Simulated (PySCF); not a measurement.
# F$_{2}$O$_{2}$S (Sulfuryl fluoride): what the fields show

The calculation's input:

```
{"job": {"kind": "uv", "xc": "wB97X-D", "basis": "def2-SVPD", "dynamic": true, "nstates": 6, "ntriplets": 0}, "charge": 0, "multiplicity": 1}
O      0.843520    -0.585378    -1.107502
S      0.162131    -0.041022     0.017919
O      0.725812     0.178997     1.307130
F     -1.181282    -0.843238     0.201688
F     -0.543661     1.291991    -0.437354
```

Launched as:

```sh
OMP_NUM_THREADS=1 python probes_run.py task.json out
```

Geometry: PBE0-D3(BJ)/def2-SVP.

The calculation used wB97X-D/def2-SVPD, SCF density, gas phase (PySCF).

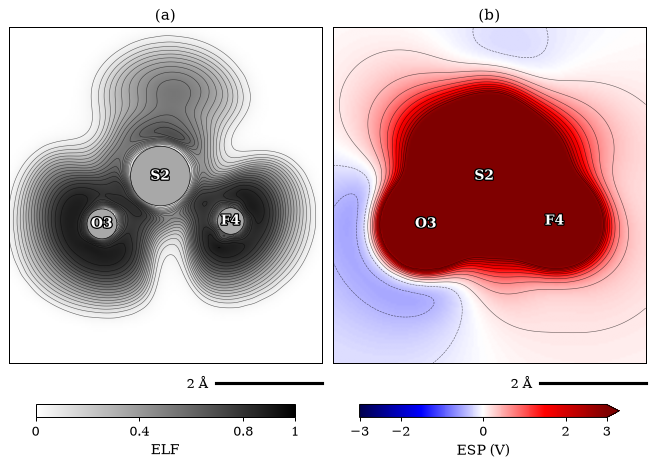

Figure 1. (a) electron localisation function; (b) molecular electrostatic potential on the plane of atoms O3, S2 and F4. Grey discs cover the atomic cores in the ELF map.

### Read the bonding off the picture.

The plane passes through S, O and F nuclei. S–O (1.42 Å): the ELF peaks at about 0.80 between the atoms (a polar covalent bond). S–F (1.58 Å): the ELF peaks at about 0.80 between the atoms: a polar covalent bond. The ELF also peaks beside O3 and F4, away from the bonds: lone-pair regions. In this plane, outside the dense part of the molecule, the potential is most negative (−0.5 V) near O3.

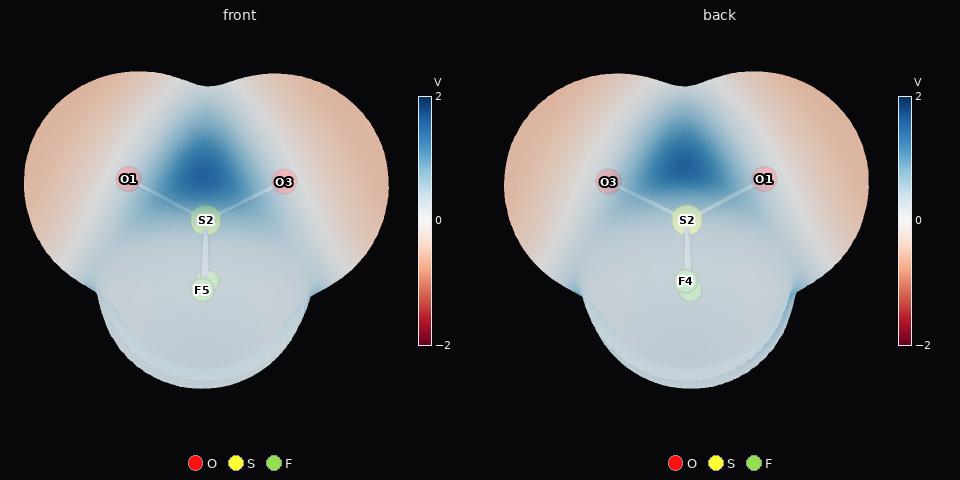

Figure 2. The electrostatic potential painted on the density surface at 0.001 e/bohr³, seen from the front and from behind; the colour scale runs from red (negative) to blue (positive).

### Where is the surface potential most negative and most positive?

The most negative region (about −0.5 V) lies over O1 and O3, the most positive (about +1.5 V) over S2.

Run time: the TDDFT wB97X-D/def2-SVPD run behind this (5 atoms in its input) needed 7.9 s of wall time on one thread of Arm Neoverse V2, with a peak memory of 0.52 GiB. The host was shared with other jobs, which can slow a run.
